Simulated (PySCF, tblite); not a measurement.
**CH₂FIO, a complex of two parts: infrared bands, interaction energy, NMR shifts, spin-spin couplings and core binding energies**

Wanted: the infrared bands, interaction energy, NMR shifts, spin-spin couplings and core binding energies for `FI` with `C=O`.

Computed with tblite 0.8.0 and PySCF 2.14.0; each step states its level. No surroundings beyond the atoms listed, unless a continuum is named. Atoms count from 0, parts from 1.

## 1. The system as given

6 atoms, charge 0, multiplicity 1; geometry: rigid parts in contact. Parts: 1 = atoms 0–1, `FI`, charge 0; 2 = atoms 2–5, `C=O`, charge 0.

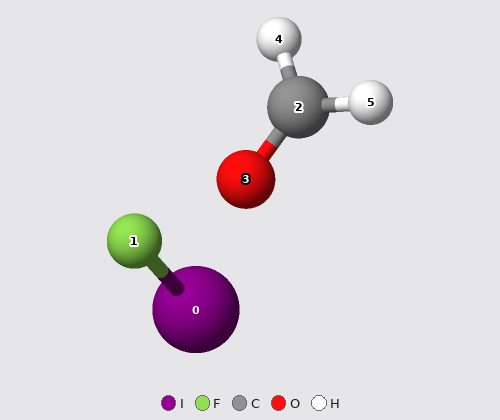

The starting geometry (iodine purple, fluorine green, carbon grey, oxygen red, hydrogen white), atoms numbered.

## 2. Docking the parts with GFN2-xTB

Job settings and geometry (Å):

```
{"job": {"kind": "dock", "xc": "GFN2-xTB", "basis": "xTB"}, "charge": 0, "multiplicity": 1, "parts": [{"atoms": "0-1", "charge": 0, "multiplicity": 1}, {"atoms": "2-5", "charge": 0, "multiplicity": 1}]}
I      0.976042     0.010310     0.000359
F     -0.976042    -0.010310    -0.000359
C      2.203160     2.694777    -2.584622
O      2.340147     1.546045    -2.297071
H      2.116634     3.043603    -3.627397
H      2.152176     3.497667    -1.829836
```

With the program's defaults for keys left out, this is: GFN2-xTB search for minima from random contacts, gas phase.

The run is started by

```sh
$ OMP_NUM_THREADS=1 python cluster_run.py task.json out
```

One launch serves the whole session: the jobs run in the order shown.

Output:

```text
step      E/eV     max force
  0    -426.93925    0.173
  1    -426.93989    0.215
  2    -426.94096    0.138
  3    -426.94196    0.137
  4    -426.94322    0.188
  5    -426.94620    0.240
  6    -426.95028    0.233
  7    -426.95449    0.164
  8    -426.95699    0.134
  9    -426.95818    0.132
 10    -426.95906    0.139
 11    -426.95997    0.127
 12    -426.96120    0.138
 13    -426.96337    0.176
 14    -426.96773    0.294
 15    -426.97595    0.529
 16    -426.98883    0.802
 17    -427.01598    0.984
 18    -427.08412    0.883
 19    -427.08906    0.810
 20    -427.13255    0.376
 21    -427.13756    0.517
 22    -427.14916    0.182
 23    -427.15220    0.206
 24    -427.15595    0.223
 25    -427.16298    0.286
 26    -427.17287    0.478
 27    -427.18727    0.651
 28    -427.20178    0.481
 29    -427.21400    0.296
 30    -427.21835    0.187
 31    -427.22058    0.198
 32    -427.22335    0.223
 33    -427.22947    0.303
 34    -427.24629    0.681
 35    -427.26358    0.904
 36    -427.26202    0.757
 37    -427.27846    0.195
 38    -427.27919    0.226
 39    -427.28000    0.097
 40    -427.28032    0.058
 41    -427.28079    0.066
 42    -427.28138    0.111
 43    -427.28215    0.125
 44    -427.28302    0.114
 45    -427.28383    0.070
 46    -427.28431    0.040
 47    -427.28448    0.036
 48    -427.28461    0.086
 49    -427.28478    0.081
 50    -427.28504    0.081
 51    -427.28552    0.070
 52    -427.28588    0.064
 53    -427.28657    0.093
 54    -427.28729    0.173
 55    -427.28823    0.230
 56    -427.28955    0.202
 57    -427.29059    0.100
 58    -427.29111    0.037
 59    -427.29122    0.010

distinct minima (kcal/mol above the lowest): 0.00 6.93 8.97
binding energy -9.811 kcal/mol
```

The steps of the relaxation:

```csv
step,energy from step 0 (eV),largest force (eV/Å)
0,0.0000,0.1731
2,-0.0017,0.1376
4,-0.0040,0.1880
6,-0.0110,0.2323
8,-0.0177,0.1341
10,-0.0198,0.1383
12,-0.0220,0.1379
14,-0.0285,0.2934
16,-0.0496,0.8019
18,-0.1449,0.8839
20,-0.1933,0.3761
22,-0.2099,0.1822
24,-0.2167,0.2224
26,-0.2336,0.4779
28,-0.2625,0.4815
30,-0.2791,0.1876
32,-0.2841,0.2231
34,-0.3070,0.6816
36,-0.3228,0.7568
38,-0.3399,0.2258
40,-0.3411,0.0582
42,-0.3421,0.1110
44,-0.3438,0.1142
46,-0.3451,0.0404
48,-0.3454,0.0861
50,-0.3458,0.0814
52,-0.3466,0.0642
54,-0.3480,0.1722
56,-0.3503,0.2015
58,-0.3519,0.0367
59,-0.3520,0.0108
```

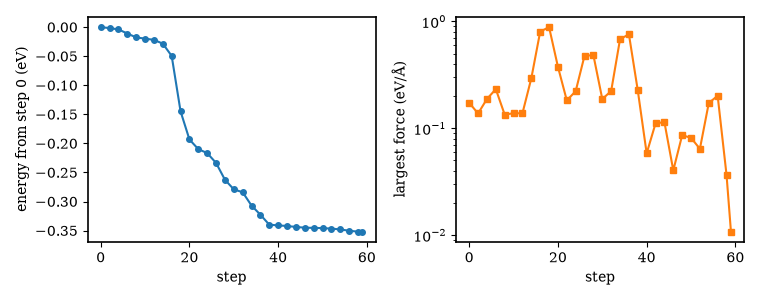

Energy and force, step by step.

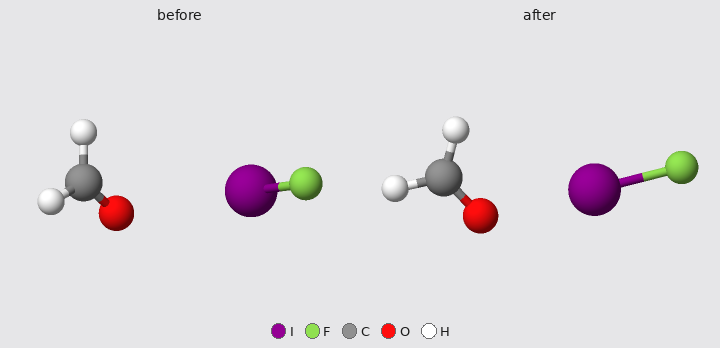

Before and after, at one scale.

Distances of close pairs at the start and the end, largest changes first:

```csv
bond,before (Å),after (Å),change (Å)
I0–F1,1.952,1.987,+0.035
C2–O3,1.192,1.199,+0.006
C2–H5,1.103,1.098,-0.005
C2–H4,1.103,1.099,-0.004
```

Contacts between the parts in the structure taken on (a selection, picked against the atoms' radii; other short pairs can be missing):

```csv
atoms,distance (Å),kind (by distance and angle),angle (°)
I0···O3,2.58,halogen bond,179
```

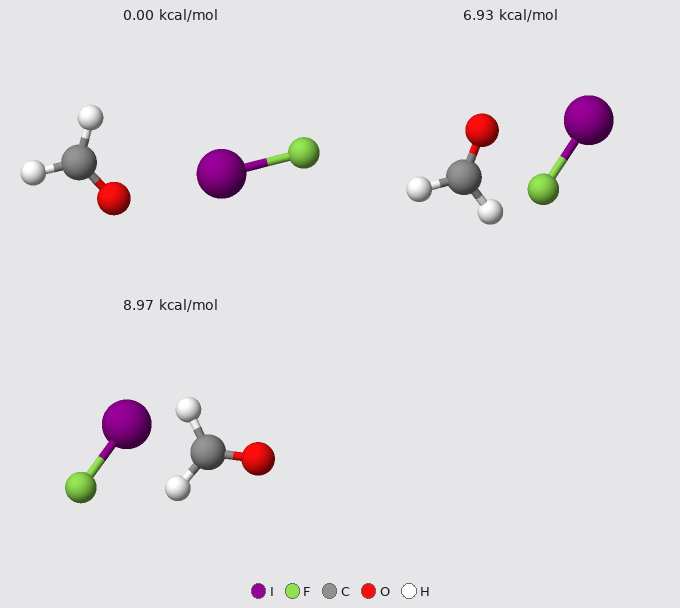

The minima found from 4 starts, with xTB energies counted from the lowest.

## 3. Harmonic vibrations: GFN2-xTB

Job settings and geometry (Å):

```
{"job": {"kind": "ir", "xc": "GFN2-xTB", "basis": "xTB"}, "charge": 0, "multiplicity": 1, "parts": [{"atoms": "0-1", "charge": 0, "multiplicity": 1}, {"atoms": "2-5", "charge": 0, "multiplicity": 1}]}
I      0.518969     0.452194    -0.716735
F     -0.632123    -0.301029     0.716965
C      2.230647     2.666000    -2.581510
O      2.005847     1.488926    -2.560091
H      2.864396     3.111798    -3.360232
H      1.824381     3.364202    -1.837323
```

With the program's defaults for keys left out, this is: GFN2-xTB harmonic vibrations, gas phase.

Output:

```text
mode    cm-1     km/mol
  1      80.7      2.34
  2     100.3      7.70
  3     145.8     13.88
  4     206.8     64.13
  5     270.1     20.42
  6     444.5    220.65
  7    1072.5      6.45
  8    1180.9      9.61
  9    1445.0      4.99
 10    1752.7     76.36
 11    2868.5     36.23
 12    2883.8     23.10
```

The strongest bands and the atoms that carry them:

```csv
cm⁻¹,km/mol,atoms
207,64.1,O3 72 %
270,20.4,"H4 49 %, H5 26 %, O3 18 %"
444,220.7,"F1 88 %, I0 11 %"
1753,76.4,"C2 56 %, O3 42 %"
2868,36.2,"H4 65 %, H5 26 %"
2884,23.1,"H5 67 %, H4 29 %"
```

Strongest bands of the parts alone (cm⁻¹, km/mol): part 1: 480 (127); part 2: 1807 (151), 2793 (118), 2839 (71).

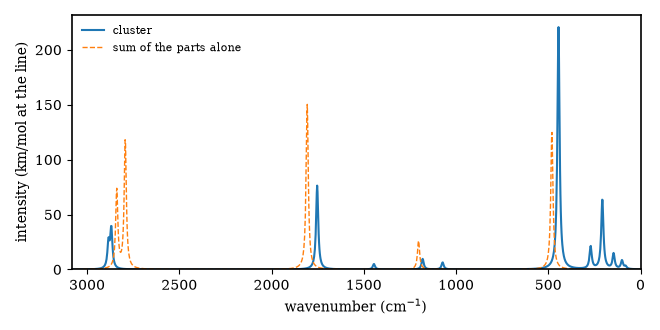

Infrared spectrum, unscaled, lines 14 cm⁻¹ wide, with the parts alone dashed.

On forming the cluster at 298.15 K and 1 atm (harmonic, kcal/mol): zero-point energy +1.08, all enthalpy terms beyond the electronic energy +1.01, −TΔS +8.46.

## 4. Interaction energy: PBE0-D3(BJ)/def2-TZVPD

Job settings and geometry (Å):

```
{"job": {"kind": "inter", "xc": "PBE0", "basis": "def2-TZVPD", "disp": "d3bj", "pairs": false}, "charge": 0, "multiplicity": 1, "parts": [{"atoms": "0-1", "charge": 0, "multiplicity": 1}, {"atoms": "2-5", "charge": 0, "multiplicity": 1}]}
I      0.518969     0.452194    -0.716735
F     -0.632123    -0.301029     0.716965
C      2.230647     2.666000    -2.581510
O      2.005847     1.488926    -2.560091
H      2.864396     3.111798    -3.360232
H      1.824381     3.364202    -1.837323
```

Level: PBE0-D3(BJ)/def2-TZVPD interaction energy, counterpoise and uncorrected, gas phase.

Output:

```text
part 1, own basis, geometry of the cluster
coarse grid: 13328 points
cycle   1  E = -395.5971537865  dE = -4.040e+01  |g| = 3.453e+00  |ddm| = 1.913e+01
cycle   2  E = -393.7067926167  dE =  1.890e+00  |g| = 4.120e+00  |ddm| = 9.669e+00
cycle   3  E = -397.1701959575  dE = -3.463e+00  |g| = 1.178e+00  |ddm| = 6.722e+00
cycle   4  E = -397.3464632298  dE = -1.763e-01  |g| = 8.894e-01  |ddm| = 1.209e+00
cycle   5  E = -397.4651704720  dE = -1.187e-01  |g| = 1.772e-01  |ddm| = 4.993e-01
cycle   6  E = -397.4735084179  dE = -8.338e-03  |g| = 1.903e-02  |ddm| = 2.132e-01
cycle   7  E = -397.4735631072  dE = -5.469e-05  |g| = 1.398e-02  |ddm| = 2.732e-02
cycle   8  E = -397.4735861648  dE = -2.306e-05  |g| = 1.581e-03  |ddm| = 8.248e-03
cycle   9  E = -397.4735865574  dE = -3.926e-07  |g| = 2.468e-04  |ddm| = 1.098e-03
final grid: 25648 points
cycle  10  E = -397.4736099504  dE = -3.775e-07  |g| = 4.102e-04  |ddm| = 7.739e-04
cycle  11  E = -397.4736098645  dE =  8.588e-08  |g| = 8.283e-04  |ddm| = 6.616e-04
cycle  12  E = -397.4736099767  dE = -1.122e-07  |g| = 5.881e-05  |ddm| = 4.433e-04
cycle  13  E = -397.4736099771  dE = -4.031e-10  |g| = 1.893e-05  |ddm| = 5.316e-05
converged SCF energy = -397.4736099771

part 2, own basis, geometry of the cluster
coarse grid: 3416 points
cycle   1  E = -114.3210543270  dE =  2.244e-01  |g| = 7.094e-01  |ddm| = 1.362e+00
cycle   2  E = -113.9229868888  dE =  3.981e-01  |g| = 1.589e+00  |ddm| = 1.027e+00
cycle   3  E = -114.4209594779  dE = -4.980e-01  |g| = 3.427e-02  |ddm| = 7.005e-01
cycle   4  E = -114.4211387035  dE = -1.792e-04  |g| = 2.338e-02  |ddm| = 4.229e-02
cycle   5  E = -114.4212540744  dE = -1.154e-04  |g| = 5.618e-03  |ddm| = 1.330e-02
cycle   6  E = -114.4212601418  dE = -6.067e-06  |g| = 1.307e-03  |ddm| = 3.139e-03
final grid: 33160 points
cycle   7  E = -114.4193561256  dE = -1.753e-07  |g| = 1.044e-02  |ddm| = 5.389e-02
cycle   8  E = -114.4192929850  dE =  6.314e-05  |g| = 2.132e-02  |ddm| = 1.266e-02
cycle   9  E = -114.4193752560  dE = -8.227e-05  |g| = 7.677e-04  |ddm| = 8.851e-03
cycle  10  E = -114.4193753801  dE = -1.241e-07  |g| = 1.203e-04  |ddm| = 4.426e-04
cycle  11  E = -114.4193753834  dE = -3.273e-09  |g| = 1.487e-05  |ddm| = 8.678e-05
cycle  12  E = -114.4193753834  dE = -5.528e-11  |g| = 1.644e-06  |ddm| = 1.446e-05
converged SCF energy = -114.4193753834

part 1, own basis, relaxed alone
coarse grid: 13328 points
cycle   1  E = -395.6451030851  dE = -4.042e+01  |g| = 3.438e+00  |ddm| = 1.915e+01
cycle   2  E = -393.9053033908  dE =  1.740e+00  |g| = 4.037e+00  |ddm| = 9.817e+00
cycle   3  E = -397.1961101431  dE = -3.291e+00  |g| = 1.140e+00  |ddm| = 6.956e+00
cycle   4  E = -397.3636342582  dE = -1.675e-01  |g| = 8.389e-01  |ddm| = 1.156e+00
cycle   5  E = -397.4686186595  dE = -1.050e-01  |g| = 1.583e-01  |ddm| = 4.873e-01
cycle   6  E = -397.4751837992  dE = -6.565e-03  |g| = 1.917e-02  |ddm| = 1.956e-01
cycle   7  E = -397.4752358038  dE = -5.200e-05  |g| = 1.380e-02  |ddm| = 2.705e-02
cycle   8  E = -397.4752580551  dE = -2.225e-05  |g| = 1.430e-03  |ddm| = 8.119e-03
cycle   9  E = -397.4752583789  dE = -3.238e-07  |g| = 2.169e-04  |ddm| = 9.947e-04
final grid: 25648 points
cycle  10  E = -397.4753073049  dE = -3.197e-08  |g| = 2.929e-04  |ddm| = 4.150e-04
cycle  11  E = -397.4753072626  dE =  4.226e-08  |g| = 5.885e-04  |ddm| = 4.906e-04
cycle  12  E = -397.4753073187  dE = -5.611e-08  |g| = 4.068e-05  |ddm| = 3.122e-04
cycle  13  E = -397.4753073189  dE = -1.928e-10  |g| = 7.047e-06  |ddm| = 3.542e-05
converged SCF energy = -397.4753073189

part 2, own basis, relaxed alone
coarse grid: 3416 points
cycle   1  E = -114.3225421908  dE =  2.307e-01  |g| = 7.057e-01  |ddm| = 1.368e+00
cycle   2  E = -113.9375919565  dE =  3.850e-01  |g| = 1.569e+00  |ddm| = 1.013e+00
cycle   3  E = -114.4209387495  dE = -4.833e-01  |g| = 3.383e-02  |ddm| = 6.876e-01
cycle   4  E = -114.4211148876  dE = -1.761e-04  |g| = 2.310e-02  |ddm| = 4.103e-02
cycle   5  E = -114.4212278298  dE = -1.129e-04  |g| = 5.448e-03  |ddm| = 1.322e-02
cycle   6  E = -114.4212335717  dE = -5.742e-06  |g| = 1.232e-03  |ddm| = 3.088e-03
final grid: 33160 points
cycle   7  E = -114.4193733175  dE = -3.588e-07  |g| = 1.045e-02  |ddm| = 4.598e-02
cycle   8  E = -114.4193113259  dE =  6.199e-05  |g| = 2.121e-02  |ddm| = 1.247e-02
cycle   9  E = -114.4193924866  dE = -8.116e-05  |g| = 7.353e-04  |ddm| = 8.793e-03
cycle  10  E = -114.4193926014  dE = -1.148e-07  |g| = 1.150e-04  |ddm| = 4.349e-04
cycle  11  E = -114.4193926043  dE = -2.963e-09  |g| = 1.517e-05  |ddm| = 9.322e-05
cycle  12  E = -114.4193926044  dE = -4.943e-11  |g| = 1.565e-06  |ddm| = 1.412e-05
converged SCF energy = -114.4193926044

cluster
final grid: 58808 points
cycle   1  E = -511.9087618143  dE = -1.951e-02  |g| = 8.402e-02  |ddm| = 7.851e-01
cycle   2  E = -511.9068882066  dE =  1.874e-03  |g| = 1.421e-01  |ddm| = 1.616e-01
cycle   3  E = -511.9102289915  dE = -3.341e-03  |g| = 2.819e-02  |ddm| = 9.494e-02
cycle   4  E = -511.9103714633  dE = -1.425e-04  |g| = 6.179e-03  |ddm| = 1.907e-02
cycle   5  E = -511.9103773260  dE = -5.863e-06  |g| = 4.070e-03  |ddm| = 6.632e-03
cycle   6  E = -511.9103800424  dE = -2.716e-06  |g| = 1.379e-03  |ddm| = 3.097e-03
cycle   7  E = -511.9103803818  dE = -3.394e-07  |g| = 2.295e-04  |ddm| = 1.154e-03
cycle   8  E = -511.9103803894  dE = -7.569e-09  |g| = 6.484e-05  |ddm| = 1.740e-04
cycle   9  E = -511.9103803901  dE = -7.465e-10  |g| = 7.256e-06  |ddm| = 5.463e-05
converged SCF energy = -511.9103803901

part 1 in the basis of the cluster
final grid: 58808 points
cycle   1  E = -397.4737374106  dE = -1.267e-04  |g| = 6.175e-04  |ddm| = 5.724e-01
cycle   2  E = -397.4737375308  dE = -1.203e-07  |g| = 3.640e-04  |ddm| = 1.595e-02
cycle   3  E = -397.4737375312  dE = -4.109e-10  |g| = 3.535e-04  |ddm| = 6.996e-04
cycle   4  E = -397.4737375505  dE = -1.924e-08  |g| = 8.323e-05  |ddm| = 2.839e-04
cycle   5  E = -397.4737375515  dE = -9.868e-10  |g| = 1.277e-05  |ddm| = 5.768e-05
converged SCF energy = -397.4737375515

part 2 in the basis of the cluster
final grid: 58808 points
cycle   1  E = -114.4194053402  dE = -3.238e-05  |g| = 3.698e-04  |ddm| = 1.577e-01
cycle   2  E = -114.4194054063  dE = -6.615e-08  |g| = 3.811e-05  |ddm| = 5.670e-03
cycle   3  E = -114.4194054064  dE = -6.054e-11  |g| = 5.020e-05  |ddm| = 3.340e-04
cycle   4  E = -114.4194054068  dE = -4.192e-10  |g| = 1.230e-05  |ddm| = 2.498e-05
converged SCF energy = -114.4194054068

Interaction energy (kcal/mol)
  counterpoise      -11.863
  uncorrected       -11.963
  dispersion part    -1.047
  deformation         1.076
  binding           -10.787

Decomposition of the uncorrected value (kcal/mol)
  electrostatic     -18.288
  Pauli              20.628
  orbital           -13.256
  dispersion         -1.047

Charge of each part in the cluster: -0.084 0.084
```

It took 30 s on 1 thread of Arm Neoverse N1, shared host; peak memory 0.57 GiB.

Contacts at this geometry (a selection, picked against the atoms' radii; other short pairs can be missing):

```csv
atoms,distance (Å),kind (by distance and angle),angle (°)
I0···O3,2.58,halogen bond,179
```

The decomposition goes in steps from the parts' own densities: electrostatics between them unchanged, then the rise on making their orbitals orthogonal (called Pauli here; it holds the exchange-correlation between the parts too, so it can be small or negative at long range), then orbital relaxation, then the dispersion term. Charges of the parts share the cluster's density out in proportion to the parts' own densities.

The SCF energies in the log hold no dispersion term; the tabulated energies do.

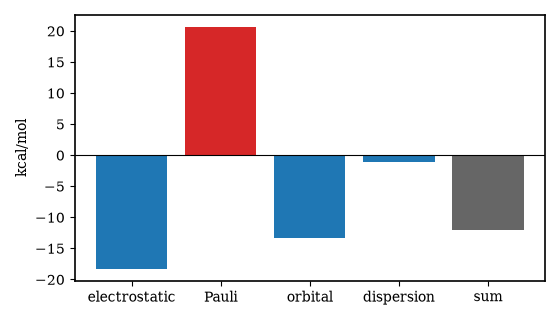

The terms of the uncorrected interaction energy.

The parts:

```csv
part,SMILES,deformation (kcal/mol),HOMO alone (eV),charge in the cluster (e)
1,FI,1.07,-8.20,-0.084
2,C=O,0.01,-7.86,0.084
```

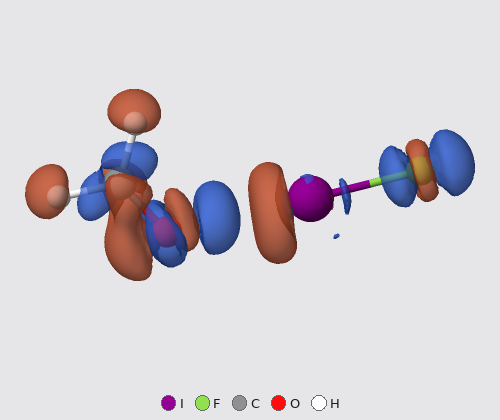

Density of the cluster less that of its parts, at ±0.01 e/Å³ (gain blue, loss red).

(Continued in part 2 of 4.)
